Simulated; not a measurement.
Nudged elastic band, with input and output: C2H2ClSi (charge +1)

C2H2ClSi, charge +1, SMILES C=C=[Si+]Cl, computed with RKS B3LYP-D4/def2-SVP.

It belongs to a series of runs on one base structure; here: band between the two ends. Figures and captions count atoms from 1; the log counts them from 0 in places.

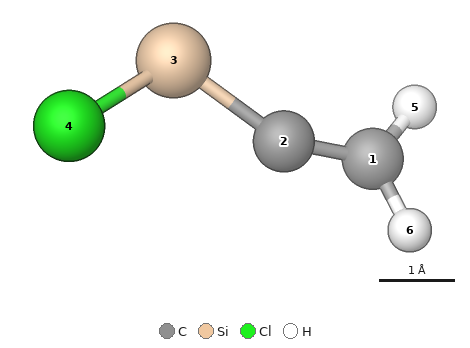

The starting structure (ball-and-stick view, seen at a tilt; atoms are numbered from 1 in the order of the input).

## Input
```yaml
crystal:
  periodic: [false, false, false]
  atoms:
    - { symbol: C, position_ang: [-0.237059, 1.229082, -0.033926] }
    - { symbol: C, position_ang: [0.034788, -0.042243, -0.06856] }
    - { symbol: Si, position_ang: [0.065852, -1.699691, 0.72701] }
    - { symbol: Cl, position_ang: [0.831095, -3.080337, -0.530458] }
    - { symbol: H, position_ang: [-0.676962, 1.750021, 0.833763] }
    - { symbol: H, position_ang: [-0.017713, 1.843158, -0.927828] }
total_charge: 1
basis:
  gaussian: { orbitals: def2-SVP }
hamiltonian:
  xc: b3lyp
  dispersion: d4
neb:
  order_check: false
  images: 6
  f_tol: 0.03
  max_iterations: 60
  climbing: false
  final_atoms:
    - { symbol: C, position_ang: [-0.27182362, 1.22088169, 0.06183875] }
    - { symbol: C, position_ang: [-0.01781144, -0.05452634, 0.07475285] }
    - { symbol: Si, position_ang: [0.61264466, -1.56769007, -0.75995788] }
    - { symbol: Cl, position_ang: [0.46721448, -3.16915332, 0.45928543] }
    - { symbol: H, position_ang: [-0.71477124, 1.68691246, 0.96266976] }
    - { symbol: H, position_ang: [-0.07545183, 1.88356558, -0.7985879] }
  initial_path:
    images:
      - { positions_ang: [[-0.237059, 1.229082, -0.033926], [0.034788, -0.042243, -0.06856], [0.065852, -1.699691, 0.72701], [0.831095, -3.080337, -0.530458], [-0.676962, 1.750021, 0.833763], [-0.017713, 1.843158, -0.927828]] }
      - { positions_ang: [[-0.23878072, 1.24176436, -0.02278416], [0.00010834, -0.01574812, -0.18086307], [0.0549868, -1.68926006, 0.48784624], [0.85613927, -3.14850317, -0.30575111], [-0.58410188, 1.70244992, 0.89169598], [-0.08835081, 1.90928705, -0.87014287]] }
      - { positions_ang: [[-0.24050244, 1.25444673, -0.01164231], [-0.03457132, 0.01074676, -0.29316615], [0.0441216, -1.67882911, 0.24868248], [0.88118354, -3.21666933, -0.08104423], [-0.49124175, 1.65487885, 0.94962895], [-0.15898863, 1.97541611, -0.81245774]] }
      - { positions_ang: [[-0.24222416, 1.26712909, -0.00050047], [-0.06925098, 0.03724163, -0.40546922], [0.03325641, -1.66839817, 0.00951872], [0.90622781, -3.2848355, 0.14366266], [-0.39838163, 1.60730777, 1.00756193], [-0.22962644, 2.04154516, -0.75477261]] }
      - { positions_ang: [[-0.24719054, 1.26595762, 0.01318021], [-0.07676518, 0.03548687, -0.38499596], [0.11136964, -1.64954089, -0.20290527], [0.85424487, -3.29752354, 0.28505458], [-0.40378295, 1.59829227, 1.02597718], [-0.23787485, 2.04731767, -0.73630974]] }
      - { positions_ang: [[-0.25540157, 1.25093231, 0.02939972], [-0.05711394, 0.00548247, -0.23174636], [0.27846132, -1.62225728, -0.38858947], [0.72523474, -3.25473347, 0.34313153], [-0.50744571, 1.62783233, 1.00487471], [-0.18373384, 1.99273364, -0.75706913]] }
      - { positions_ang: [[-0.2636126, 1.235907, 0.04561923], [-0.03746269, -0.02452193, -0.07849675], [0.44555299, -1.59497368, -0.57427368], [0.59622461, -3.2119434, 0.40120848], [-0.61110847, 1.6573724, 0.98377223], [-0.12959284, 1.93814961, -0.77782851]] }
      - { positions_ang: [[-0.27182362, 1.22088169, 0.06183875], [-0.01781144, -0.05452634, 0.07475285], [0.61264466, -1.56769007, -0.75995788], [0.46721448, -3.16915332, 0.45928543], [-0.71477124, 1.68691246, 0.96266976], [-0.07545183, 1.88356558, -0.7985879]] }
```

Run on 1 thread of Arm Neoverse V1, 24 GiB of memory available, shared host.

Run as:
```bash
dft run input.yaml --threads 1 --pin off --max-ram 2048MiB --backend cpu --events-out ev --progress --plain --runs-dir out
```

## Output
```
Engine: dft, aarch64-unknown-linux-gnu
Functional definition: B3LYP
  parameter a0 = 0.2
  parameter ax = 0.72
  parameter ac = 0.81
  exchange = (1 - a0 - ax)*slater_x + ax*b88_x + a0*exact_x
  correlation = (1 - ac)*vwn_rpa_c + ac*lyp_c
785 factors; integrals over basis functions are off by at most 4.1e-4 eV
mean field evaluation 1: about -22469.4596 eV, gradient 7.4e1 eV
mean field evaluation 2: about -22291.3377 eV, gradient 1.8e2 eV
mean field evaluation 4: about -22487.5714 eV, gradient 2.5e1 eV
mean field evaluation 8: about -22489.5513 eV, gradient 3.2e-1 eV
mean field evaluation 16: about -22489.5638 eV, gradient 1.3e-4 eV
mean field -22489.56375864 eV, -826.4762241562 hartree, gradient 6.7e-6 eV, S^2 0.000000; 0 other end points of the search recorded, 0 dependent functions left out
the calculation of the forces begins
reference -22489.56397067 eV, -826.4762319481 hartree; 22, 22 occupied and 52, 52 virtual orbitals, 785 factors
785 factors; integrals over basis functions are off by at most 5.1e-4 eV
mean field evaluation 32: about -22489.5637 eV, gradient 1.2e-3 eV
mean field -22489.56365696 eV, -826.4762204197 hartree, gradient 6.6e-6 eV, S^2 0.000000; 0 other end points of the search recorded, 0 dependent functions left out
[... from here on the field's lines of each further geometry are left out, up to the last ...]
NEB iter   1: max|band force component| = 7.928e0 eV/Å  barrier→ = 1.5493 eV  barrier← = 1.5492 eV  Δτ_max = 0.1863 Å  (239 SCF iters)
NEB iter   2: max|band force component| = 1.754e0 eV/Å  barrier→ = 1.1685 eV  barrier← = 1.1684 eV  Δτ_max = 0.1948 Å  (202 SCF iters)
NEB iter   3: max|band force component| = 2.451e0 eV/Å  barrier→ = 1.2484 eV  barrier← = 1.2484 eV  Δτ_max = 0.0959 Å  (197 SCF iters)
NEB iter   4: max|band force component| = 9.086e-1 eV/Å  barrier→ = 1.0450 eV  barrier← = 1.0449 eV  Δτ_max = 0.0978 Å  (196 SCF iters)
NEB iter   5: max|band force component| = 1.310e0 eV/Å  barrier→ = 1.0277 eV  barrier← = 1.0276 eV  Δτ_max = 0.0508 Å  (194 SCF iters)
NEB iter   6: max|band force component| = 1.036e0 eV/Å  barrier→ = 0.9963 eV  barrier← = 0.9962 eV  Δτ_max = 0.0503 Å  (194 SCF iters)
NEB iter   7: max|band force component| = 2.390e-1 eV/Å  barrier→ = 0.9780 eV  barrier← = 0.9779 eV  Δτ_max = 0.1003 Å  (192 SCF iters)
NEB iter   8: max|band force component| = 5.362e-1 eV/Å  barrier→ = 0.9652 eV  barrier← = 0.9651 eV  Δτ_max = 0.0499 Å  (193 SCF iters)
NEB iter   9: max|band force component| = 3.856e-1 eV/Å  barrier→ = 0.9314 eV  barrier← = 0.9313 eV  Δτ_max = 0.0496 Å  (191 SCF iters)
NEB iter  10: max|band force component| = 2.814e-1 eV/Å  barrier→ = 0.8807 eV  barrier← = 0.8806 eV  Δτ_max = 0.0507 Å  (191 SCF iters)
NEB iter  11: max|band force component| = 6.949e-1 eV/Å  barrier→ = 0.8661 eV  barrier← = 0.8660 eV  Δτ_max = 0.0254 Å  (191 SCF iters)
NEB iter  12: max|band force component| = 4.624e-1 eV/Å  barrier→ = 0.8521 eV  barrier← = 0.8520 eV  Δτ_max = 0.0252 Å  (191 SCF iters)
NEB iter  13: max|band force component| = 1.779e-1 eV/Å  barrier→ = 0.8519 eV  barrier← = 0.8518 eV  Δτ_max = 0.0114 Å  (192 SCF iters)
NEB iter  14: max|band force component| = 1.792e-1 eV/Å  barrier→ = 0.8591 eV  barrier← = 0.8590 eV  Δτ_max = 0.0057 Å  (159 SCF iters)
NEB iter  15: max|band force component| = 7.857e-2 eV/Å  barrier→ = 0.8607 eV  barrier← = 0.8607 eV  Δτ_max = 0.0114 Å  (147 SCF iters)
NEB iter  16: max|band force component| = 5.134e-2 eV/Å  barrier→ = 0.8602 eV  barrier← = 0.8601 eV  Δτ_max = 0.0114 Å  (160 SCF iters)
NEB iter  17: max|band force component| = 1.278e-1 eV/Å  barrier→ = 0.8522 eV  barrier← = 0.8522 eV  Δτ_max = 0.0057 Å  (167 SCF iters)
NEB iter  18: max|band force component| = 6.664e-2 eV/Å  barrier→ = 0.8487 eV  barrier← = 0.8487 eV  Δτ_max = 0.0057 Å  (155 SCF iters)
NEB iter  19: max|band force component| = 4.695e-2 eV/Å  barrier→ = 0.8540 eV  barrier← = 0.8539 eV  Δτ_max = 0.0057 Å  (158 SCF iters)
NEB iter  20: max|band force component| = 8.416e-2 eV/Å  barrier→ = 0.8553 eV  barrier← = 0.8552 eV  Δτ_max = 0.0028 Å  (148 SCF iters)
NEB iter  21: max|band force component| = 3.770e-2 eV/Å  barrier→ = 0.8518 eV  barrier← = 0.8518 eV  Δτ_max = 0.0057 Å  (142 SCF iters)
NEB iter  22: max|band force component| = 1.011e-1 eV/Å  barrier→ = 0.8463 eV  barrier← = 0.8462 eV  Δτ_max = 0.0028 Å  (148 SCF iters)
NEB iter  23: max|band force component| = 6.514e-2 eV/Å  barrier→ = 0.8489 eV  barrier← = 0.8488 eV  Δτ_max = 0.0028 Å  (139 SCF iters)
NEB iter  24: max|band force component| = 3.483e-2 eV/Å  barrier→ = 0.8485 eV  barrier← = 0.8484 eV  Δτ_max = 0.0028 Å  (137 SCF iters)
NEB iter  25: max|band force component| = 9.192e-2 eV/Å  barrier→ = 0.8464 eV  barrier← = 0.8463 eV  Δτ_max = 0.0014 Å  (139 SCF iters)
NEB iter  26: max|band force component| = 4.153e-2 eV/Å  barrier→ = 0.8476 eV  barrier← = 0.8475 eV  Δτ_max = 0.0028 Å  (134 SCF iters)
NEB iter  27: max|band force component| = 7.318e-2 eV/Å  barrier→ = 0.8439 eV  barrier← = 0.8438 eV  Δτ_max = 0.0014 Å  (141 SCF iters)
NEB iter  28: max|band force component| = 5.082e-2 eV/Å  barrier→ = 0.8423 eV  barrier← = 0.8422 eV  Δτ_max = 0.0028 Å  (132 SCF iters)
the calculation of the forces begins
reference -22489.52699077 eV, -826.4748729621 hartree; 22, 22 occupied and 52, 52 virtual orbitals, 785 factors
785 factors; integrals over basis functions are off by at most 4.1e-4 eV
mean field -22488.72940192 eV, -826.4455621122 hartree, gradient 1.5e-5 eV, S^2 0.000000; 1 other end points of the search recorded, 0 dependent functions left out
the calculation of the forces begins
reference -22488.72962498 eV, -826.4455703096 hartree; 22, 22 occupied and 52, 52 virtual orbitals, 785 factors
NEB iter  29: max|band force component| = 2.281e-2 eV/Å  barrier→ = 0.8418 eV  barrier← = 0.8417 eV  Δτ_max = 0.0000 Å  (326 SCF iters)
```

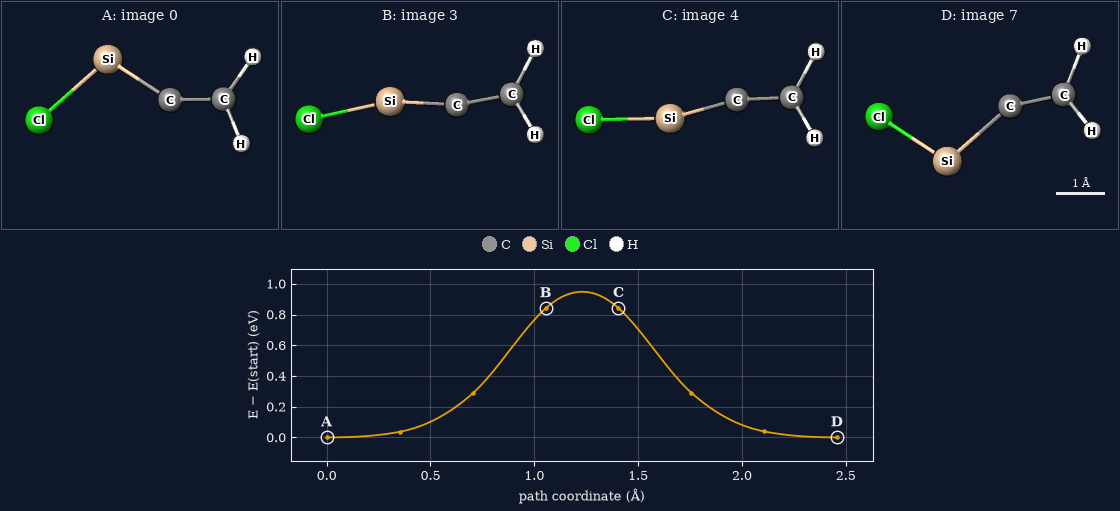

Images of the last band (counted from 0; ball-and-stick, seen at a tilt) above the energy along the path; the line is a cubic interpolation that uses the forces. The highest image is number 4, 0.842 eV above the start and 0.842 eV above the end; start and end have the same energy. The path is 2.46 Å long. The band converged in 29 iterations.

```
Total energy: -22488.92915260 eV, -826.4529028144 hartree
Atom 0 at    -0.276684     1.310039     0.013807 Å, force     0.002342     0.011154    -0.000517 eV/Å
Atom 1 at    -0.021088     0.007561     0.096759 Å, force    -0.099522    -0.034681     0.664432 eV/Å
Atom 2 at     0.350908    -1.570925    -0.148469 Å, force     0.147180     0.046814    -0.953804 eV/Å
Atom 3 at     0.731097    -3.493937     0.013506 Å, force    -0.056084    -0.020116     0.357949 eV/Å
Atom 4 at    -0.538911     1.848132     0.939120 Å, force    -0.012098     0.071231    -0.033971 eV/Å
Atom 5 at    -0.245320     1.899121    -0.914721 Å, force     0.018181    -0.074402    -0.034089 eV/Å
Dipole moment:    -0.101592     0.509852    -0.028962 e Å
this run last wrote the band of iteration 29 to [file]
```

## The last band as extended XYZ (Å, eV, eV/Å)
```
6
Properties=species:S:1:pos:R:3:forces:R:3 image=0 energy=-22489.77069
C    -0.2371    1.2291   -0.0339   -0.0033  -0.0009   0.0101
C     0.0348   -0.0422   -0.0686    0.0031   0.0044  -0.0102
Si    0.0659   -1.6997    0.7270   -0.0023   0.0006   0.0054
Cl    0.8311   -3.0803   -0.5305    0.0004   0.0004  -0.0013
H    -0.6770    1.7500    0.8338    0.0000  -0.0022   0.0008
H    -0.0177    1.8432   -0.9278    0.0021  -0.0022  -0.0048
6
Properties=species:S:1:pos:R:3:forces:R:3 image=1 energy=-22489.73417
C    -0.2435    1.2510   -0.0368    0.0191  -0.0284  -0.0368
C     0.0735   -0.0076   -0.2046    0.0016  -0.0274   0.0184
Si    0.1142   -1.6337    0.6014   -0.0656  -0.0218   0.1922
Cl    0.8053   -3.2459   -0.3743    0.0138   0.1376  -0.1181
H    -0.6674    1.6800    0.8873    0.0174  -0.0414  -0.0275
H    -0.0820    1.9562   -0.8729    0.0137  -0.0186  -0.0282
6
Properties=species:S:1:pos:R:3:forces:R:3 image=2 energy=-22489.48394
C    -0.2693    1.2833    0.0016    0.0456  -0.0958  -0.0760
C     0.0600    0.0260   -0.2291    0.1582   0.0266  -0.5320
Si    0.2188   -1.6009    0.3789   -0.2996  -0.0518   1.0294
Cl    0.7842   -3.4167   -0.2220    0.0723   0.2559  -0.4222
H    -0.6432    1.7434    0.9317    0.0418  -0.1927  -0.0130
H    -0.1505    1.9648   -0.8611   -0.0183   0.0577   0.0139
6
Properties=species:S:1:pos:R:3:forces:R:3 image=3 energy=-22488.93040
C    -0.2811    1.3092    0.0169    0.0055   0.0034   0.0148
C     0.0108    0.0163   -0.0907    0.1373   0.0254  -0.6660
Si    0.3092   -1.5836    0.1155   -0.1942  -0.0320   0.9499
Cl    0.7601   -3.4859   -0.0989    0.0717   0.0084  -0.3541
H    -0.5786    1.8138    0.9482    0.0075  -0.0849   0.0310
H    -0.2204    1.9303   -0.8910   -0.0277   0.0796   0.0244
6
Properties=species:S:1:pos:R:3:forces:R:3 image=4 energy=-22488.92893
C    -0.2767    1.3100    0.0138    0.0023   0.0112  -0.0005
C    -0.0211    0.0076    0.0968   -0.0995  -0.0347   0.6644
Si    0.3509   -1.5709   -0.1485    0.1472   0.0468  -0.9538
Cl    0.7311   -3.4939    0.0135   -0.0561  -0.0201   0.3579
H    -0.5389    1.8481    0.9391   -0.0121   0.0712  -0.0340
H    -0.2453    1.8991   -0.9147    0.0182  -0.0744  -0.0341
6
Properties=species:S:1:pos:R:3:forces:R:3 image=5 energy=-22489.47945
C    -0.2724    1.2824    0.0275    0.0043  -0.1040   0.0759
C    -0.0566   -0.0032    0.2372   -0.1111  -0.0415   0.5398
Si    0.4140   -1.5492   -0.4163    0.2229   0.0823  -1.0512
Cl    0.6840   -3.4438    0.1445   -0.1425   0.1978   0.4388
H    -0.5929    1.8570    0.9163   -0.0087   0.0565  -0.0148
H    -0.1761    1.8568   -0.9092    0.0351  -0.1911   0.0115
6
Properties=species:S:1:pos:R:3:forces:R:3 image=6 energy=-22489.73149
C    -0.2755    1.2438    0.0656   -0.0040  -0.0318   0.0349
C    -0.0577   -0.0387    0.2112    0.0127  -0.0286  -0.0174
Si    0.5078   -1.5358   -0.6440    0.0604   0.0086  -0.2043
Cl    0.5897   -3.3030    0.3035   -0.0646   0.1217   0.1280
H    -0.6533    1.8211    0.9294   -0.0042  -0.0236   0.0302
H    -0.1110    1.8126   -0.8657   -0.0003  -0.0463   0.0285
6
Properties=species:S:1:pos:R:3:forces:R:3 image=7 energy=-22489.77062
C    -0.2718    1.2209    0.0618   -0.0086   0.0135  -0.0004
C    -0.0178   -0.0545    0.0748    0.0073  -0.0061  -0.0091
Si    0.6126   -1.5677   -0.7600   -0.0052   0.0014   0.0105
Cl    0.4672   -3.1692    0.4593    0.0009  -0.0018  -0.0007
H    -0.7148    1.6869    0.9627    0.0059  -0.0102  -0.0061
H    -0.0755    1.8836   -0.7986   -0.0004   0.0032   0.0058
```

## Key numbers

```tsv
quantity	value
outcome	converged
highest image above the start	0.842 eV
highest image above the end	0.842 eV
wall time	6.3 min
peak memory	0.14 GiB
```

## Remarks

Whether the highest image is a saddle point, and of what order, was not checked.
